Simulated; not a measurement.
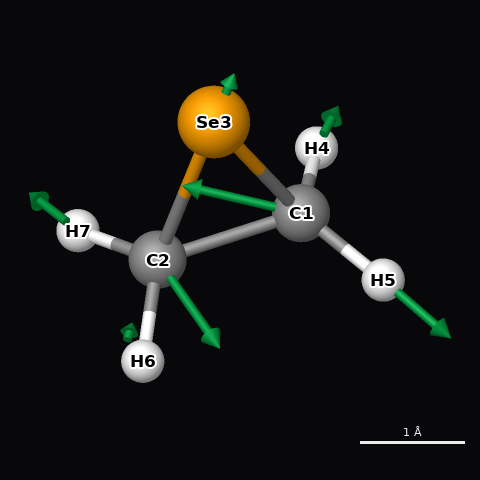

Arrows show the forces on the atoms, 0.7 Å of arrow for 1 eV/Å; forces under a tenth of the largest aren't drawn. Level of theory: PBE0-D4/def2-TZVPP.

List the force components in the frame of the picture (x right, y up, z towards the viewer), in eV/Å.

```
atom     Fx     Fy     Fz
  C1  −1.30   0.30   0.01
  C2   0.69  −0.98   0.68
 Se3   0.12   0.28   0.10
  H4   0.20   0.40  −0.35
  H5   0.75  −0.64   0.28
  H6   0.07   0.24  −0.15
  H7  −0.52   0.40  −0.58
```

Time and hardware: the PBE0-D4/def2-TZVPP run behind this (7 atoms in its input) took 1.5 s on 4 threads (processor not recorded). The program was a development build.
